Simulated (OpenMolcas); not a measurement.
# Run report: SiH2O2F, single-point calculation (part 1 of 2)

System: SiH2O2F, multiplicity 2, SMILES O[Si](O)F.
Method: CASSCF/ANO-RCC-VDZP, DKH2 (OpenMolcas 26.06).

The geometry comes from this level: PBE0-D4/def2-TZVP.

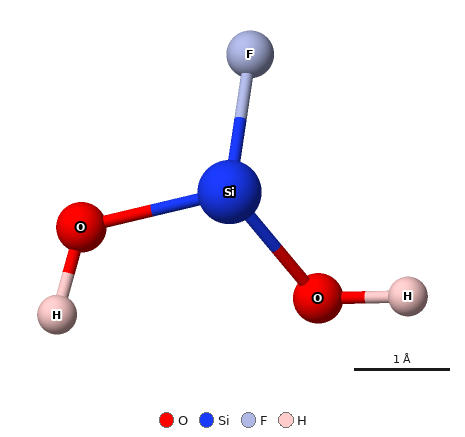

The structure (ball-and-stick view, seen on its broad side).

## Input file
```
&GATEWAY
  Coord
  input.xyz
  Basis
  ANO-RCC-MB
  Group
  NoSym

&SEWARD

&RASSCF
  FileOrb
  $CurrDir/step1.RasOrb
  Alter
  2
  1 12 20
  1 22 24
  Spin
  2
  Nactel
  3 0 0
  Inactive
  19
  Ras2
  3
  OrbListing
  Nothing
>>> COPY $Project.RunFile RUNFIL1
>>> COPY $Project.RasOrb INPORB

&GATEWAY
  Coord
  input.xyz
  Basis
  ANO-RCC-VDZP
  Group
  NoSym

&SEWARD
>>> COPY $Project.RunFile RUNFIL2

&EXPBAS

&RASSCF
  FileOrb
  $Project.ExpOrb
  Spin
  2
  Nactel
  3 0 0
  Inactive
  19
  Ras2
  3
  OrbListing
  Nothing
  OrbAppear
  Compact
```

## File input.xyz
```
6

O     -0.887300     1.032000    -0.626300
Si     0.382900     0.026200    -0.446500
O      0.346300    -0.560700     1.083400
F      0.159400    -1.133900    -1.516300
H     -1.051600     1.658800     0.081100
H      1.092300    -1.086600     1.378500
```

Run on 1 thread of AMD EPYC (Zen 3), 176 GiB of memory available, shared host.

Launch command:
```bash
export MOLCAS_MEM=1860
pymolcas step2.input > step2.log
```

## What the program printed
```
--- Start Module: gateway ---

                                              &GATEWAY

                       available to each process: 1.9 GB of memory, 1 thread

++    Symmetry information:
      ---------------------

                    Character Table for C1

                             E
                    a        1  x, y, xy, Rz, z, xz, Ry, yz, Rx, I
--

++    Basis set information:
      ----------------------

      Basis set label: O.ANO-RCC...2S1P.

      Electronic valence basis set:
      ------------------
      Associated Effective Charge   8.000000 au
      Associated Actual Charge      8.000000 au
      Nuclear Model: Point charge

      Shell  nPrim  nBasis  Cartesian Spherical Contaminant
         s      14       2        X
         p       9       1        X

      Basis set label: SI.ANO-RCC...3S2P.

      Electronic valence basis set:
      ------------------
      Associated Effective Charge  14.000000 au
      Associated Actual Charge     14.000000 au
      Nuclear Model: Point charge

      Shell  nPrim  nBasis  Cartesian Spherical Contaminant
         s      17       3        X
         p      12       2        X

      Basis set label: O.ANO-RCC...2S1P.

      Electronic valence basis set:
      ------------------
      Associated Effective Charge   8.000000 au
      Associated Actual Charge      8.000000 au
      Nuclear Model: Point charge

      Shell  nPrim  nBasis  Cartesian Spherical Contaminant
         s      14       2        X
         p       9       1        X

      Basis set label: F.ANO-RCC...2S1P.

      Electronic valence basis set:
      ------------------
      Associated Effective Charge   9.000000 au
      Associated Actual Charge      9.000000 au
      Nuclear Model: Point charge

      Shell  nPrim  nBasis  Cartesian Spherical Contaminant
         s      14       2        X
         p       9       1        X

      Basis set label: H.ANO-RCC...1S.

      Electronic valence basis set:
      ------------------
      Associated Effective Charge   1.000000 au
      Associated Actual Charge      1.000000 au
      Nuclear Model: Point charge

      Shell  nPrim  nBasis  Cartesian Spherical Contaminant
         s       8       1        X
--

++    Molecular structure info:
      -------------------------

                    ************************************************
                    **** Cartesian Coordinates / bohr, angstrom ****
                    ************************************************

     Center  Label                x              y              z                     x              y              z
        1      O1              -1.676754       1.950197      -1.183535             -0.887300       1.032000      -0.626300
        2      SI2              0.723576       0.049511      -0.843763              0.382900       0.026200      -0.446500
        3      O3               0.654412      -1.059569       2.047329              0.346300      -0.560700       1.083400
        4      F4               0.301222      -2.142760      -2.865392              0.159400      -1.133900      -1.516300
        5      H5              -1.987236       3.134678       0.153257             -1.051600       1.658800       0.081100
        6      H6               2.064148      -2.053376       2.604987              1.092300      -1.086600       1.378500

                    ***************************************
                    *    InterNuclear Distances / bohr    *
                    ***************************************

               1 O1            2 SI2           3 O3            4 F4            5 H5            6 H6
    1 O1       0.000000
    2 SI2      3.080526        0.000000
    3 O3       4.993147        3.097298        0.000000
    4 F4       4.846992        3.011880        5.043102        0.000000
    5 H5       1.812845        4.226205        5.306366        6.496201        0.000000
    6 H6       6.661521        4.255954        1.812730        5.748125        7.024286        0.000000

                    *******************************************
                    *    InterNuclear Distances / angstrom    *
                    *******************************************

               1 O1            2 SI2           3 O3            4 F4            5 H5            6 H6
    1 O1       0.000000
    2 SI2      1.630144        0.000000
    3 O3       2.642260        1.639020        0.000000
    4 F4       2.564918        1.593818        2.668694        0.000000
    5 H5       0.959316        2.236411        2.808008        3.437642        0.000000
    6 H6       3.525125        2.252154        0.959255        3.041777        3.717092        0.000000
--

            Nuclear Potential Energy            177.53181228 au

--- Stop Module: gateway /rc=_RC_ALL_IS_WELL_ ---

--- Start Module: seward ---

                                              &SEWARD

                       available to each process: 1.9 GB of memory, 1 thread

               SEWARD will generate:
                  Multipole Moment integrals up to order  2
                  Kinetic Energy integrals
                  Nuclear Attraction integrals (point charge)
                  One-Electron Hamiltonian integrals
                  Velocity integrals
                  Relativistic Douglas-Kroll-Hess integrals:
                    - Parametrization         : EXP
                    - DKH order of Hamiltonian: 2
                    - DKH order of Properties : 0
                         - multipole moment operators
                         - electric potential operators
                         - contact operators
                  Orbital angular momentum around (  0.1197  -0.2962  -0.7588 )
                  Velocity quadrupole around (  0.1197  -0.2962  -0.7588 )
                  Atomic mean-field integrals
                  Two-Electron Repulsion integrals

                   Integrals are discarded if absolute value <: 1.00E-14
                   Integral cutoff threshold is set to       <: 1.00E-16

            Nuclear Potential Energy            177.53181228 au

      Basis set specifications :
      Symmetry species         a
      Basis functions           26

--- Stop Module: seward /rc=_RC_ALL_IS_WELL_ ---
--- Module seward spent 3 seconds ---

--- Start Module: rasscf ---

                                              &RASSCF

                       available to each process: 1.9 GB of memory, 1 thread

      Header of the ONEINT file:
      --------------------------

      OrdInt status: non-squared

      Cartesian coordinates in angstrom:
      -----------------------------------------------------
      No.  Label        X            Y            Z
      -----------------------------------------------------
       1   O1        -0.88730000   1.03200000  -0.62630000
       2   SI2        0.38290000   0.02620000  -0.44650000
       3   O3         0.34630000  -0.56070000   1.08340000
       4   F4         0.15940000  -1.13390000  -1.51630000
       5   H5        -1.05160000   1.65880000   0.08110000
       6   H6         1.09230000  -1.08660000   1.37850000
      -----------------------------------------------------
      Nuclear repulsion energy =  177.53181228

++    Wave function specifications:
      -----------------------------

      Number of closed shell electrons          38
      Number of electrons in active shells       3
      Max number of holes in RAS1 space          0
      Max nr of electrons in RAS3 space          0
      Number of inactive orbitals               19
      Number of active orbitals                  3
      Number of secondary orbitals               4
      Spin quantum number                      0.5
      State symmetry                             1
--

++    Orbital specifications:
      -----------------------

      Symmetry species                           1
                                                 a
      Frozen orbitals                            0
      Inactive orbitals                         19
      Active orbitals                            3
      RAS1 orbitals                              0
      RAS2 orbitals                              3
      RAS3 orbitals                              0
      Secondary orbitals                         4
      Deleted orbitals                           0
      Number of basis functions                 26
--

++    CI expansion specifications:
      ----------------------------

      Number of CSFs                             8
      Number of determinants                     9
      Number of root(s) required                 1
      Root chosen for geometry opt.              1
      CI root used                               1

      highest root included in the CI            1
      max. size of the explicit Hamiltonian      8
--

++    Optimization specifications:
      ----------------------------

      RASSCF algorithm: Conventional
      Maximum number of macro iterations       200
      Maximum number of SX iterations          100
      Threshold for RASSCF energy            1.000E-08
      Threshold for max MO rotation          1.000E-01
      Threshold for max BLB element          1.000E-04
      Level shift parameter                  5.000E-01
      Make Quasi-Newton update
--

      The MO-coefficients are taken from the file:
      step1.RasOrb
      Title: RASSCF canonical orbitals for CASPT2

      Total molecular charge    0.00

      Molecular orbitals exchanged:
        In symmetry  1 :  12  20
        In symmetry  1 :  22  24

      ************************************************************************************************************************
      *                                            Wave function control section                                             *
      ************************************************************************************************************************

                                         RASSCF iterations: Energy and convergence statistics
                                         ----------------------------------------------------

          iter iter root      energy       change     param      element    value   shift minimum  type update hh:mm:ss
 Nr of preliminary CI iterations:   1
        1   1    6    1  -539.88643713    0.00E+00   4.17E-01*  20  26 1  4.38E-04*  0.13   0.00    SX    NO    0:00:00
        2   1    6    1  -539.88750277   -1.07E-03* -1.85E-01*  14  22 1  9.78E-04*  0.13   0.00    SX    NO    0:00:00
        3   1    7    1  -539.88887694   -1.37E-03*  1.65E-01*  16  22 1  2.44E-03*  0.13   0.00    SX    NO    0:00:00
        4   1    8    1  -539.89101281   -2.14E-03* -1.52E-01*  16  22 1  3.70E-03*  0.13   0.00    SX    NO    0:00:00
        5   1    9    1  -539.89322219   -2.21E-03* -2.43E-01*  16  22 1  2.57E-03*  0.13   2.24    QN   YES    0:00:00
        6   1    8    1  -539.89494483   -1.72E-03* -3.37E-02   16  22 1 -5.77E-03*  0.13   0.90    QN   YES    0:00:00
        7   1    8    1  -539.89516965   -2.25E-04* -3.68E-02   16  22 1 -3.30E-03*  0.13   1.92    QN   YES    0:00:00
        8   1    8    1  -539.89539274   -2.23E-04* -3.03E-02   14  22 1  1.70E-03*  0.12   1.68    QN   YES    0:00:00
        9   1    8    1  -539.89552990   -1.37E-04* -2.10E-02   14  22 1  2.86E-03*  0.12   1.77    LS   YES    0:00:00
       10   1    8    1  -539.89556338   -3.35E-05* -2.10E-02   14  22 1  3.68E-03*  0.12   1.15    QN   YES    0:00:00
       11   1    8    1  -539.89560357   -4.02E-05* -2.09E-02   14  22 1  2.03E-03*  0.12   2.06    LS   YES    0:00:00
       12   1    7    1  -539.89561762   -1.41E-05*  3.62E-03   18  22 1 -4.08E-04*  0.12   1.04    QN   YES    0:00:00
       13   1    7    1  -539.89562033   -2.70E-06*  1.98E-03   20  24 1  2.60E-04*  0.12   1.55    LS   YES    0:00:00
       14   1    7    1  -539.89562072   -3.97E-07* -2.59E-03   16  22 1 -3.27E-04*  0.12   1.02    QN   YES    0:00:00
       15   1    6    1  -539.89562112   -4.02E-07* -1.01E-03   16  22 1 -1.47E-04*  0.12   1.38    QN   YES    0:00:00
       16   1    5    1  -539.89562119   -6.85E-08*  1.71E-04   16  22 1 -2.97E-05   0.12   1.16    QN   YES    0:00:00
       17   1    5    1  -539.89562120   -6.96E-09   1.64E-04    9  22 1 -1.13E-05   0.12   1.48    QN   YES    0:00:00
      Convergence after 17 iterations
       18   1    5    1  -539.89562120   -2.17E-09   1.64E-04   16  22 1  5.50E-06   0.12   1.48    QN   YES    0:00:00

      ************************************************************************************************************************
                                                      Wave function printout:
                       occupation of active orbitals, and spin coupling of open shells (u,d: Spin up or down)
      ************************************************************************************************************************

      Note: transformation to natural orbitals
      has been made, which may change the order of the CSFs.

      printout of CI-coefficients larger than  0.05 for root  1
      energy=    -539.895621
      conf/sym  111     Coeff  Weight
             1  2u0   0.99681 0.99363
             8  0u2   0.06498 0.00422

      Natural orbitals and occupation numbers for root  1
      sym 1:   1.988212   1.000559   0.011230

      ************************************************************************************************************************
      *                                                    Final results                                                     *
      ************************************************************************************************************************

++    Final optimization conditions:
      ------------------------------

      Average CI energy                            -539.89562120
      RASSCF energy for state  1                   -539.89562120
      Super-CI energy                                -0.00000000
      RASSCF energy change                           -0.00000000
      Max change in MO coefficients              -2.084E-04
      Max non-diagonal density matrix element     1.641E-04
      Maximum BLB matrix element                  5.499E-06
      (orbital pair  16,  22 in symmetry   1)
      Norm of electronic gradient            1.132E-05
--

      Final state energy(ies):
      ------------------------

::    RASSCF root number  1 Total energy:   -539.89562120
      Von Neumann Entropy (Root   1) =  0.55033

      Mulliken population analysis for root number:  1
      -----------------------------------------------

++    Molecular charges:
      ------------------

      Mulliken charges per centre
      ---------------------------

                O1      SI2     O3      F4      H5      H6
      Total    8.8501 12.4287  8.8489  9.5686  0.6512  0.6525

      N-E     -0.8501  1.5713 -0.8489 -0.5686  0.3488  0.3475

      Total electronic charge=   41.000000

      Total            charge=   -0.000000
--

      Expectation values of various properties for root number:  1
      -----------------------------------------------------------

++    Molecular properties:
      ---------------------

      Charge (e):
                      =   -0.0000
      Dipole Moment (debye):
      Origin of the operator (angstrom)=    0.0633   -0.1568   -0.4015
                   X=  2.8079E+00               Y=  1.2731E+00               Z=  1.7609E+00           Total=  3.5505E+00
      Quadrupole Moment (debye*angstrom):
      Origin of the operator (angstrom)=    0.0633   -0.1568   -0.4015
                  XX= -2.9241E+01              XY= -8.3098E-01              XZ=  2.8398E-01              YY= -2.9590E+01
                  YZ= -2.9557E-01              ZZ= -3.4326E+01
      In traceless form (debye*angstrom)
                  XX=  2.7167E+00              XY= -1.2465E+00              XZ=  4.2597E-01              YY=  2.1930E+00
                  YZ= -4.4335E-01              ZZ= -4.9098E+00
--

      Mulliken spin population analysis for root number:  1
      ---------------------------------------------------

++    Molecular charges:
      ------------------

      Mulliken spin population per centre
      ---------------------------

                O1      SI2     O3      F4      H5      H6
      Total    0.0702  0.7753  0.0825  0.0699  0.0024 -0.0003

      Total electronic spin=    1.000000
--

      LoProp population analysis for root number:  1
      -----------------------------------------------

++    LoProp analysis:
      ----------------

++    Static properties:
      ------------------

      LoProp Charges per center

                   O1       SI2      O3       F4       H5       H6
      Nuclear      8.0000  14.0000   8.0000   9.0000   1.0000   1.0000
      Electronic  -8.6289 -12.8358  -8.6336  -9.4394  -0.7302  -0.7321

      Total       -0.6289   1.1642  -0.6336  -0.4394   0.2698   0.2679
--

      Natural Bond Order analysis for root number:  1
```

Run time: the OpenMolcas run behind this (6 atoms in its input) needed 31 s of wall time on one thread of AMD EPYC 7R43 (Zen 3). The machine was shared with other jobs, which can slow a run.
